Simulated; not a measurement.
**Si₂H₄Cl₂: molecular dynamics (part 1 of 3)**

The run: molecular dynamics of Si₂H₄Cl₂. Method and program: RKS BHLYP-D4/6-31G*.

It belongs to a series of runs on one base structure; here: dynamics from the start. Figures and captions count atoms from 1; the log counts them from 0 in places.

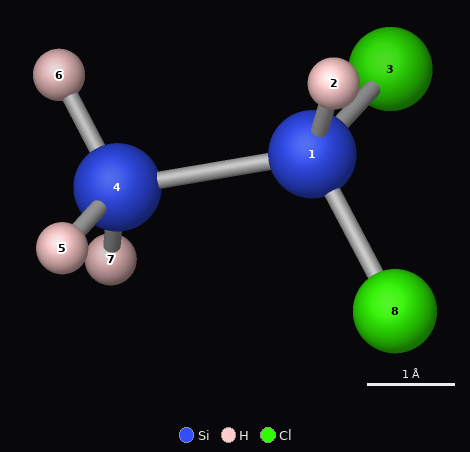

**Figure 1.** The structure as given in the input (ball-and-stick view, seen at a tilt; atoms are numbered from 1 in the order of the input). Bond lengths as drawn: Cl–Si 2.06 Å, H–Si 1.47 to 1.48 Å and Si–Si 2.33 Å.

The input:
```yaml
crystal:
  periodic: [false, false, false]
  atoms:
    - { symbol: Si, position_ang: [-0.008602, -0.047522, 0.018496] }
    - { symbol: H, position_ang: [-0.225957, -0.346405, 1.440916] }
    - { symbol: Cl, position_ang: [2.028304, 0.155163, -0.24083] }
    - { symbol: Si, position_ang: [-1.082346, 1.862935, -0.773147] }
    - { symbol: H, position_ang: [-2.538288, 1.711101, -0.584538] }
    - { symbol: H, position_ang: [-0.602631, 3.036273, -0.017417] }
    - { symbol: H, position_ang: [-0.771328, 2.021808, -2.205088] }
    - { symbol: Cl, position_ang: [-0.665352, -1.691453, -1.041291] }
basis:
  gaussian: { orbitals: "6-31G*" }
hamiltonian:
  xc: { name: BHLYP }
  dispersion: d4
md:
  timestep: 0.5
  n_steps: 300
  ensemble: nvt_nose_hoover
  temperature: 100.0
  initial_velocities: maxwell_boltzmann
  seed: 206731
  nose_hoover: { tau: 20.0, chain_length: 3 }
```

Run as:
```bash
dft run input.yaml --threads 1 --pin off --max-ram 2048MiB --backend cpu --events-out ev --progress --plain --runs-dir out
```

What the program printed:
```
Engine: dft, aarch64-unknown-linux-gnu
Functional definition: BHLYP
  parameter a = 0.5
  exchange = (1 - a)*b88_x + a*exact_x
  correlation = lyp_c
860 factors; integrals over basis functions are off by at most 7.4e-4 eV
mean field evaluation 1: about -40865.7178 eV, gradient 1.4e1 eV
mean field evaluation 2: about -40866.0347 eV, gradient 1.0e1 eV
mean field evaluation 4: about -40866.3093 eV, gradient 3.5e-1 eV
mean field evaluation 8: about -40866.3529 eV, gradient 1.5e-3 eV
mean field -40866.35293415 eV, -1501.8107701212 hartree, gradient 8.5e-5 eV, S^2 0.000000; 0 other end points of the search recorded, 0 dependent functions left out
the calculation of the forces begins
reference -40866.35311596 eV, -1501.8107768025 hartree; 33, 33 occupied and 51, 51 virtual orbitals, 860 factors
md step     0: t =     0.00 fs  T =   100.0 K  F+E_penalty+E_count = -40866.69478358 eV  E_kin = 0.077556 eV  conserved = -40866.61722758 eV  (22 SCF iters)
these checks for a lower state are left out or cut short: starts, cluster_reference, orbital_swaps, neighbouring_geometries, increment
860 factors; integrals over basis functions are off by at most 7.5e-4 eV
mean field evaluation 16: about -40866.3519 eV, gradient 1.9e-4 eV
mean field -40866.35190554 eV, -1501.8107323202 hartree, gradient 2.1e-5 eV, S^2 0.000000; 0 other end points of the search recorded, 0 dependent functions left out
the calculation of the forces begins
reference -40866.35208738 eV, -1501.8107390030 hartree; 33, 33 occupied and 51, 51 virtual orbitals, 860 factors
md step     1: t =     0.50 fs  T =    98.8 K  F+E_penalty+E_count = -40866.69380630 eV  E_kin = 0.076589 eV  conserved = -40866.61721743 eV  (22 SCF iters)
[... from here on the SCF iterations and repeated set-up lines of each step are left out, up to the last step ...]
md step     2: t =     1.00 fs  T =    95.1 K  F+E_penalty+E_count = -40866.69093884 eV  E_kin = 0.073750 eV  conserved = -40866.61719107 eV  (22 SCF iters)
md step     3: t =     1.50 fs  T =    89.5 K  F+E_penalty+E_count = -40866.68659459 eV  E_kin = 0.069449 eV  conserved = -40866.61715319 eV  (22 SCF iters)
md step     4: t =     2.00 fs  T =    82.9 K  F+E_penalty+E_count = -40866.68136848 eV  E_kin = 0.064280 eV  conserved = -40866.61711072 eV  (22 SCF iters)
md step     5: t =     2.50 fs  T =    76.0 K  F+E_penalty+E_count = -40866.67592899 eV  E_kin = 0.058906 eV  conserved = -40866.61707147 eV  (22 SCF iters)
md step     6: t =     3.00 fs  T =    69.6 K  F+E_penalty+E_count = -40866.67089894 eV  E_kin = 0.053947 eV  conserved = -40866.61704167 eV  (22 SCF iters)
md step     7: t =     3.50 fs  T =    64.3 K  F+E_penalty+E_count = -40866.66675058 eV  E_kin = 0.049872 eV  conserved = -40866.61702612 eV  (22 SCF iters)
md step     8: t =     4.00 fs  T =    60.5 K  F+E_penalty+E_count = -40866.66373023 eV  E_kin = 0.046927 eV  conserved = -40866.61702670 eV  (22 SCF iters)
md step     9: t =     4.50 fs  T =    58.2 K  F+E_penalty+E_count = -40866.66182901 eV  E_kin = 0.045105 eV  conserved = -40866.61704228 eV  (22 SCF iters)
md step    10: t =     5.00 fs  T =    57.0 K  F+E_penalty+E_count = -40866.66080236 eV  E_kin = 0.044169 eV  conserved = -40866.61706847 eV  (22 SCF iters)
md step    11: t =     5.50 fs  T =    56.4 K  F+E_penalty+E_count = -40866.66023594 eV  E_kin = 0.043710 eV  conserved = -40866.61709968 eV  (22 SCF iters)
md step    12: t =     6.00 fs  T =    55.8 K  F+E_penalty+E_count = -40866.65963935 eV  E_kin = 0.043246 eV  conserved = -40866.61712856 eV  (22 SCF iters)
md step    13: t =     6.50 fs  T =    54.6 K  F+E_penalty+E_count = -40866.65855580 eV  E_kin = 0.042327 eV  conserved = -40866.61714873 eV  (22 SCF iters)
md step    14: t =     7.00 fs  T =    52.4 K  F+E_penalty+E_count = -40866.65666255 eV  E_kin = 0.040631 eV  conserved = -40866.61715561 eV  (22 SCF iters)
md step    15: t =     7.50 fs  T =    49.1 K  F+E_penalty+E_count = -40866.65384632 eV  E_kin = 0.038042 eV  conserved = -40866.61714684 eV  (22 SCF iters)
md step    16: t =     8.00 fs  T =    44.7 K  F+E_penalty+E_count = -40866.65024068 eV  E_kin = 0.034687 eV  conserved = -40866.61712295 eV  (22 SCF iters)
md step    17: t =     8.50 fs  T =    39.9 K  F+E_penalty+E_count = -40866.64621701 eV  E_kin = 0.030928 eV  conserved = -40866.61708765 eV  (22 SCF iters)
md step    18: t =     9.00 fs  T =    35.2 K  F+E_penalty+E_count = -40866.64232761 eV  E_kin = 0.027307 eV  conserved = -40866.61704716 eV  (22 SCF iters)
md step    19: t =     9.50 fs  T =    31.5 K  F+E_penalty+E_count = -40866.63920865 eV  E_kin = 0.024452 eV  conserved = -40866.61700940 eV  (23 SCF iters)
md step    20: t =    10.00 fs  T =    29.6 K  F+E_penalty+E_count = -40866.63745778 eV  E_kin = 0.022958 eV  conserved = -40866.61698204 eV  (23 SCF iters)
md step    21: t =    10.50 fs  T =    30.0 K  F+E_penalty+E_count = -40866.63751117 eV  E_kin = 0.023269 eV  conserved = -40866.61697143 eV  (22 SCF iters)
md step    22: t =    11.00 fs  T =    33.0 K  F+E_penalty+E_count = -40866.63954402 eV  E_kin = 0.025578 eV  conserved = -40866.61698071 eV  (20 SCF iters)
md step    23: t =    11.50 fs  T =    38.4 K  F+E_penalty+E_count = -40866.64342003 eV  E_kin = 0.029777 eV  conserved = -40866.61700904 eV  (21 SCF iters)
md step    24: t =    12.00 fs  T =    45.7 K  F+E_penalty+E_count = -40866.64870218 eV  E_kin = 0.035461 eV  conserved = -40866.61705119 eV  (22 SCF iters)
md step    25: t =    12.50 fs  T =    54.1 K  F+E_penalty+E_count = -40866.65472636 eV  E_kin = 0.041996 eV  conserved = -40866.61709936 eV  (22 SCF iters)
md step    26: t =    13.00 fs  T =    62.7 K  F+E_penalty+E_count = -40866.66072059 eV  E_kin = 0.048634 eV  conserved = -40866.61714484 eV  (22 SCF iters)
md step    27: t =    13.50 fs  T =    70.5 K  F+E_penalty+E_count = -40866.66594393 eV  E_kin = 0.054640 eV  conserved = -40866.61717905 eV  (22 SCF iters)
md step    28: t =    14.00 fs  T =    76.6 K  F+E_penalty+E_count = -40866.66981853 eV  E_kin = 0.059432 eV  conserved = -40866.61719627 eV  (22 SCF iters)
md step    29: t =    14.50 fs  T =    80.8 K  F+E_penalty+E_count = -40866.67202532 eV  E_kin = 0.062671 eV  conserved = -40866.61719399 eV  (22 SCF iters)
md step    30: t =    15.00 fs  T =    82.9 K  F+E_penalty+E_count = -40866.67254862 eV  E_kin = 0.064311 eV  conserved = -40866.61717341 eV  (22 SCF iters)
md step    31: t =    15.50 fs  T =    83.3 K  F+E_penalty+E_count = -40866.67166223 eV  E_kin = 0.064597 eV  conserved = -40866.61713920 eV  (22 SCF iters)
md step    32: t =    16.00 fs  T =    82.5 K  F+E_penalty+E_count = -40866.66986141 eV  E_kin = 0.063997 eV  conserved = -40866.61709855 eV  (22 SCF iters)
md step    33: t =    16.50 fs  T =    81.4 K  F+E_penalty+E_count = -40866.66775476 eV  E_kin = 0.063099 eV  conserved = -40866.61705969 eV  (22 SCF iters)
md step    34: t =    17.00 fs  T =    80.6 K  F+E_penalty+E_count = -40866.66593649 eV  E_kin = 0.062490 eV  conserved = -40866.61702992 eV  (22 SCF iters)
md step    35: t =    17.50 fs  T =    80.8 K  F+E_penalty+E_count = -40866.66486529 eV  E_kin = 0.062631 eV  conserved = -40866.61701503 eV  (22 SCF iters)
md step    36: t =    18.00 fs  T =    82.2 K  F+E_penalty+E_count = -40866.66477048 eV  E_kin = 0.063767 eV  conserved = -40866.61701766 eV  (22 SCF iters)
md step    37: t =    18.50 fs  T =    84.9 K  F+E_penalty+E_count = -40866.66560571 eV  E_kin = 0.065868 eV  conserved = -40866.61703690 eV  (22 SCF iters)
md step    38: t =    19.00 fs  T =    88.5 K  F+E_penalty+E_count = -40866.66705752 eV  E_kin = 0.068639 eV  conserved = -40866.61706845 eV  (22 SCF iters)
md step    39: t =    19.50 fs  T =    92.3 K  F+E_penalty+E_count = -40866.66860740 eV  E_kin = 0.071573 eV  conserved = -40866.61710610 eV  (22 SCF iters)
md step    40: t =    20.00 fs  T =    95.5 K  F+E_penalty+E_count = -40866.66963176 eV  E_kin = 0.074048 eV  conserved = -40866.61714180 eV  (24 SCF iters)
md step    41: t =    20.50 fs  T =    97.3 K  F+E_penalty+E_count = -40866.66952473 eV  E_kin = 0.075446 eV  conserved = -40866.61716817 eV  (22 SCF iters)
md step    42: t =    21.00 fs  T =    97.1 K  F+E_penalty+E_count = -40866.66781787 eV  E_kin = 0.075273 eV  conserved = -40866.61717908 eV  (22 SCF iters)
md step    43: t =    21.50 fs  T =    94.5 K  F+E_penalty+E_count = -40866.66427961 eV  E_kin = 0.073265 eV  conserved = -40866.61717123 eV  (22 SCF iters)
md step    44: t =    22.00 fs  T =    89.5 K  F+E_penalty+E_count = -40866.65897566 eV  E_kin = 0.069451 eV  conserved = -40866.61714405 eV  (22 SCF iters)
md step    45: t =    22.50 fs  T =    82.7 K  F+E_penalty+E_count = -40866.65228222 eV  E_kin = 0.064173 eV  conserved = -40866.61710048 eV  (22 SCF iters)
md step    46: t =    23.00 fs  T =    74.8 K  F+E_penalty+E_count = -40866.64484484 eV  E_kin = 0.058050 eV  conserved = -40866.61704654 eV  (22 SCF iters)
md step    47: t =    23.50 fs  T =    66.9 K  F+E_penalty+E_count = -40866.63748620 eV  E_kin = 0.051889 eV  conserved = -40866.61699065 eV  (22 SCF iters)
md step    48: t =    24.00 fs  T =    60.0 K  F+E_penalty+E_count = -40866.63107397 eV  E_kin = 0.046558 eV  conserved = -40866.61694261 eV  (22 SCF iters)
md step    49: t =    24.50 fs  T =    55.2 K  F+E_penalty+E_count = -40866.62636799 eV  E_kin = 0.042834 eV  conserved = -40866.61691093 eV  (22 SCF iters)
md step    50: t =    25.00 fs  T =    53.2 K  F+E_penalty+E_count = -40866.62387883 eV  E_kin = 0.041259 eV  conserved = -40866.61690214 eV  (23 SCF iters)
md step    51: t =    25.50 fs  T =    54.2 K  F+E_penalty+E_count = -40866.62376459 eV  E_kin = 0.042036 eV  conserved = -40866.61691807 eV  (22 SCF iters)
md step    52: t =    26.00 fs  T =    58.0 K  F+E_penalty+E_count = -40866.62579531 eV  E_kin = 0.044988 eV  conserved = -40866.61695505 eV  (23 SCF iters)
md step    53: t =    26.50 fs  T =    63.9 K  F+E_penalty+E_count = -40866.62939663 eV  E_kin = 0.049584 eV  conserved = -40866.61700548 eV  (22 SCF iters)
md step    54: t =    27.00 fs  T =    71.0 K  F+E_penalty+E_count = -40866.63376349 eV  E_kin = 0.055054 eV  conserved = -40866.61705905 eV  (22 SCF iters)
md step    55: t =    27.50 fs  T =    78.1 K  F+E_penalty+E_count = -40866.63802106 eV  E_kin = 0.060535 eV  conserved = -40866.61710487 eV  (22 SCF iters)
md step    56: t =    28.00 fs  T =    84.1 K  F+E_penalty+E_count = -40866.64139798 eV  E_kin = 0.065247 eV  conserved = -40866.61713386 eV  (22 SCF iters)
md step    57: t =    28.50 fs  T =    88.5 K  F+E_penalty+E_count = -40866.64337515 eV  E_kin = 0.068644 eV  conserved = -40866.61714035 eV  (22 SCF iters)
md step    58: t =    29.00 fs  T =    90.9 K  F+E_penalty+E_count = -40866.64378100 eV  E_kin = 0.070516 eV  conserved = -40866.61712349 eV  (22 SCF iters)
md step    59: t =    29.50 fs  T =    91.6 K  F+E_penalty+E_count = -40866.64281485 eV  E_kin = 0.071022 eV  conserved = -40866.61708717 eV  (22 SCF iters)
md step    60: t =    30.00 fs  T =    91.1 K  F+E_penalty+E_count = -40866.64099527 eV  E_kin = 0.070648 eV  conserved = -40866.61703901 eV  (22 SCF iters)
md step    61: t =    30.50 fs  T =    90.4 K  F+E_penalty+E_count = -40866.63904410 eV  E_kin = 0.070093 eV  conserved = -40866.61698871 eV  (22 SCF iters)
md step    62: t =    31.00 fs  T =    90.4 K  F+E_penalty+E_count = -40866.63772996 eV  E_kin = 0.070120 eV  conserved = -40866.61694716 eV  (24 SCF iters)
md step    63: t =    31.50 fs  T =    92.0 K  F+E_penalty+E_count = -40866.63769880 eV  E_kin = 0.071381 eV  conserved = -40866.61692312 eV  (22 SCF iters)
md step    64: t =    32.00 fs  T =    95.8 K  F+E_penalty+E_count = -40866.63932957 eV  E_kin = 0.074271 eV  conserved = -40866.61692212 eV  (22 SCF iters)
md step    65: t =    32.50 fs  T =   101.6 K  F+E_penalty+E_count = -40866.64264199 eV  E_kin = 0.078830 eV  conserved = -40866.61694503 eV  (22 SCF iters)
md step    66: t =    33.00 fs  T =   109.2 K  F+E_penalty+E_count = -40866.64727631 eV  E_kin = 0.084715 eV  conserved = -40866.61698773 eV  (22 SCF iters)
md step    67: t =    33.50 fs  T =   117.7 K  F+E_penalty+E_count = -40866.65254893 eV  E_kin = 0.091252 eV  conserved = -40866.61704243 eV  (22 SCF iters)
md step    68: t =    34.00 fs  T =   125.8 K  F+E_penalty+E_count = -40866.65757052 eV  E_kin = 0.097544 eV  conserved = -40866.61709987 eV  (21 SCF iters)
md step    69: t =    34.50 fs  T =   132.3 K  F+E_penalty+E_count = -40866.66140042 eV  E_kin = 0.102633 eV  conserved = -40866.61714964 eV  (21 SCF iters)
md step    70: t =    35.00 fs  T =   136.2 K  F+E_penalty+E_count = -40866.66321244 eV  E_kin = 0.105667 eV  conserved = -40866.61718268 eV  (21 SCF iters)
md step    71: t =    35.50 fs  T =   136.7 K  F+E_penalty+E_count = -40866.66244151 eV  E_kin = 0.106052 eV  conserved = -40866.61719282 eV  (21 SCF iters)
md step    72: t =    36.00 fs  T =   133.5 K  F+E_penalty+E_count = -40866.65888864 eV  E_kin = 0.103566 eV  conserved = -40866.61717727 eV  (21 SCF iters)
md step    73: t =    36.50 fs  T =   126.9 K  F+E_penalty+E_count = -40866.65276963 eV  E_kin = 0.098408 eV  conserved = -40866.61713710 eV  (21 SCF iters)
md step    74: t =    37.00 fs  T =   117.6 K  F+E_penalty+E_count = -40866.64469810 eV  E_kin = 0.091186 eV  conserved = -40866.61707774 eV  (21 SCF iters)
md step    75: t =    37.50 fs  T =   106.8 K  F+E_penalty+E_count = -40866.63559967 eV  E_kin = 0.082827 eV  conserved = -40866.61700848 eV  (22 SCF iters)
md step    76: t =    38.00 fs  T =    96.0 K  F+E_penalty+E_count = -40866.62656429 eV  E_kin = 0.074427 eV  conserved = -40866.61694090 eV  (22 SCF iters)
md step    77: t =    38.50 fs  T =    86.5 K  F+E_penalty+E_count = -40866.61865809 eV  E_kin = 0.067063 eV  conserved = -40866.61688764 eV  (22 SCF iters)
md step    78: t =    39.00 fs  T =    79.4 K  F+E_penalty+E_count = -40866.61272445 eV  E_kin = 0.061590 eV  conserved = -40866.61685887 eV  (22 SCF iters)
md step    79: t =    39.50 fs  T =    75.4 K  F+E_penalty+E_count = -40866.60922046 eV  E_kin = 0.058483 eV  conserved = -40866.61686029 eV  (22 SCF iters)
md step    80: t =    40.00 fs  T =    74.5 K  F+E_penalty+E_count = -40866.60812711 eV  E_kin = 0.057743 eV  conserved = -40866.61689110 eV  (22 SCF iters)
md step    81: t =    40.50 fs  T =    76.0 K  F+E_penalty+E_count = -40866.60896145 eV  E_kin = 0.058909 eV  conserved = -40866.61694375 eV  (22 SCF iters)
md step    82: t =    41.00 fs  T =    78.9 K  F+E_penalty+E_count = -40866.61089187 eV  E_kin = 0.061172 eV  conserved = -40866.61700589 eV  (22 SCF iters)
md step    83: t =    41.50 fs  T =    82.0 K  F+E_penalty+E_count = -40866.61292995 eV  E_kin = 0.063560 eV  conserved = -40866.61706294 eV  (22 SCF iters)
md step    84: t =    42.00 fs  T =    84.0 K  F+E_penalty+E_count = -40866.61415512 eV  E_kin = 0.065160 eV  conserved = -40866.61710265 eV  (22 SCF iters)
md step    85: t =    42.50 fs  T =    84.2 K  F+E_penalty+E_count = -40866.61391652 eV  E_kin = 0.065323 eV  conserved = -40866.61711605 eV  (24 SCF iters)
md step    86: t =    43.00 fs  T =    82.3 K  F+E_penalty+E_count = -40866.61197417 eV  E_kin = 0.063801 eV  conserved = -40866.61710026 eV  (22 SCF iters)
md step    87: t =    43.50 fs  T =    78.4 K  F+E_penalty+E_count = -40866.60854777 eV  E_kin = 0.060804 eV  conserved = -40866.61705842 eV  (22 SCF iters)
md step    88: t =    44.00 fs  T =    73.4 K  F+E_penalty+E_count = -40866.60426911 eV  E_kin = 0.056952 eV  conserved = -40866.61699940 eV  (22 SCF iters)
md step    89: t =    44.50 fs  T =    68.5 K  F+E_penalty+E_count = -40866.60004801 eV  E_kin = 0.053142 eV  conserved = -40866.61693553 eV  (22 SCF iters)
md step    90: t =    45.00 fs  T =    64.9 K  F+E_penalty+E_count = -40866.59688080 eV  E_kin = 0.050364 eV  conserved = -40866.61687964 eV  (22 SCF iters)
md step    91: t =    45.50 fs  T =    63.8 K  F+E_penalty+E_count = -40866.59564211 eV  E_kin = 0.049491 eV  conserved = -40866.61684406 eV  (22 SCF iters)
md step    92: t =    46.00 fs  T =    65.9 K  F+E_penalty+E_count = -40866.59689653 eV  E_kin = 0.051097 eV  conserved = -40866.61683598 eV  (22 SCF iters)
md step    93: t =    46.50 fs  T =    71.3 K  F+E_penalty+E_count = -40866.60077548 eV  E_kin = 0.055327 eV  conserved = -40866.61685721 eV  (22 SCF iters)
md step    94: t =    47.00 fs  T =    79.8 K  F+E_penalty+E_count = -40866.60694054 eV  E_kin = 0.061860 eV  conserved = -40866.61690500 eV  (22 SCF iters)
md step    95: t =    47.50 fs  T =    90.2 K  F+E_penalty+E_count = -40866.61463541 eV  E_kin = 0.069957 eV  conserved = -40866.61697054 eV  (22 SCF iters)
md step    96: t =    48.00 fs  T =   101.3 K  F+E_penalty+E_count = -40866.62281939 eV  E_kin = 0.078589 eV  conserved = -40866.61704175 eV  (22 SCF iters)
md step    97: t =    48.50 fs  T =   111.7 K  F+E_penalty+E_count = -40866.63035027 eV  E_kin = 0.086613 eV  conserved = -40866.61710680 eV  (22 SCF iters)
md step    98: t =    49.00 fs  T =   119.9 K  F+E_penalty+E_count = -40866.63617765 eV  E_kin = 0.092968 eV  conserved = -40866.61715490 eV  (22 SCF iters)
md step    99: t =    49.50 fs  T =   124.9 K  F+E_penalty+E_count = -40866.63951715 eV  E_kin = 0.096853 eV  conserved = -40866.61717821 eV  (22 SCF iters)
md step   100: t =    50.00 fs  T =   126.2 K  F+E_penalty+E_count = -40866.63997689 eV  E_kin = 0.097855 eV  conserved = -40866.61717298 eV  (22 SCF iters)
md step   101: t =    50.50 fs  T =   123.8 K  F+E_penalty+E_count = -40866.63761940 eV  E_kin = 0.096021 eV  conserved = -40866.61714001 eV  (22 SCF iters)
md step   102: t =    51.00 fs  T =   118.4 K  F+E_penalty+E_count = -40866.63295047 eV  E_kin = 0.091844 eV  conserved = -40866.61708485 eV  (22 SCF iters)
md step   103: t =    51.50 fs  T =   111.1 K  F+E_penalty+E_count = -40866.62683363 eV  E_kin = 0.086178 eV  conserved = -40866.61701696 eV  (22 SCF iters)
md step   104: t =    52.00 fs  T =   103.3 K  F+E_penalty+E_count = -40866.62033898 eV  E_kin = 0.080091 eV  conserved = -40866.61694825 eV  (22 SCF iters)
md step   105: t =    52.50 fs  T =    96.3 K  F+E_penalty+E_count = -40866.61454761 eV  E_kin = 0.074660 eV  conserved = -40866.61689219 eV  (22 SCF iters)
md step   106: t =    53.00 fs  T =    91.2 K  F+E_penalty+E_count = -40866.61034091 eV  E_kin = 0.070769 eV  conserved = -40866.61686011 eV  (22 SCF iters)
md step   107: t =    53.50 fs  T =    88.9 K  F+E_penalty+E_count = -40866.60822110 eV  E_kin = 0.068925 eV  conserved = -40866.61685883 eV  (24 SCF iters)
md step   108: t =    54.00 fs  T =    89.2 K  F+E_penalty+E_count = -40866.60820456 eV  E_kin = 0.069153 eV  conserved = -40866.61688877 eV  (22 SCF iters)
md step   109: t =    54.50 fs  T =    91.5 K  F+E_penalty+E_count = -40866.60981773 eV  E_kin = 0.070995 eV  conserved = -40866.61694300 eV  (22 SCF iters)
md step   110: t =    55.00 fs  T =    94.9 K  F+E_penalty+E_count = -40866.61220292 eV  E_kin = 0.073609 eV  conserved = -40866.61700920 eV  (22 SCF iters)
md step   111: t =    55.50 fs  T =    97.9 K  F+E_penalty+E_count = -40866.61430957 eV  E_kin = 0.075958 eV  conserved = -40866.61707218 eV  (22 SCF iters)
md step   112: t =    56.00 fs  T =    99.3 K  F+E_penalty+E_count = -40866.61512901 eV  E_kin = 0.077040 eV  conserved = -40866.61711853 eV  (22 SCF iters)
```

The BHLYP-D4/6-31G* dynamics run behind this (8 atoms in its input) took 18 min of wall time on one thread of Arm Neoverse V2, with a peak memory of 0.17 GiB. The host was shared with other jobs. The program was a development build.
